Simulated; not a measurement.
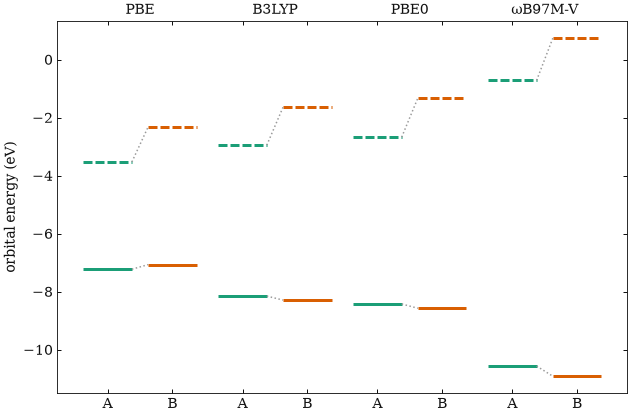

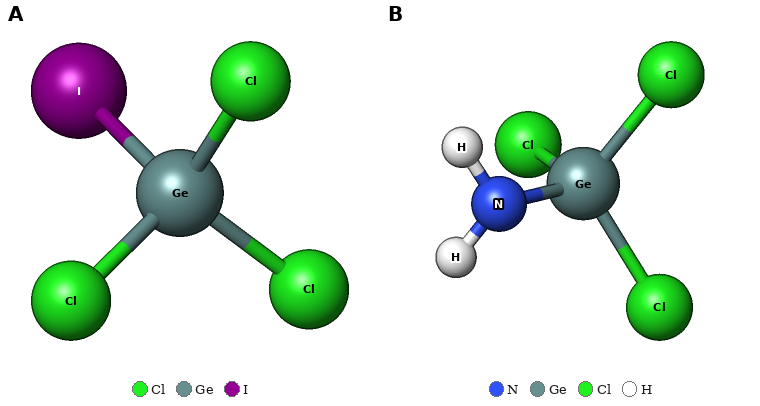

One change: A, GeICl₃ (SMILES [Cl][Ge]([Cl])([Cl])[I]), becomes B, GeNH₂Cl₃ (SMILES [NH2][Ge]([Cl])([Cl])[Cl]). I on Ge is replaced by NH₂. HOMO (solid) and LUMO (dashed) computed in def2-TZVPP at PBE0-D4/def2-TZVP geometries, both minima by their frequencies, gas phase. Empty levels above zero depend strongly on the basis.

### What does the change do to HOMO and LUMO?

PBE: the HOMO rises by 0.16 eV, the LUMO rises by 1.21 eV, and the separation goes from 3.70 to 4.75 eV. B3LYP: the HOMO falls by 0.14 eV, the LUMO rises by 1.31 eV, and the separation goes from 5.20 to 6.65 eV. PBE0: the HOMO falls by 0.15 eV, the LUMO rises by 1.35 eV, and the separation goes from 5.75 to 7.25 eV. ωB97M-V: the HOMO falls by 0.35 eV, the LUMO rises by 1.46 eV, and the separation goes from 9.85 to 11.65 eV.

### Do the functionals agree on the effect?

Not on every direction; the HOMO shift lies between −0.35 and 0.16 eV and the LUMO shift between 1.21 and 1.46 eV, while the separations themselves differ by up to 6.9 eV between functionals.

Known limits of this run: core potentials past krypton; spin-orbit coupling is left out, and with I it can shift these values.
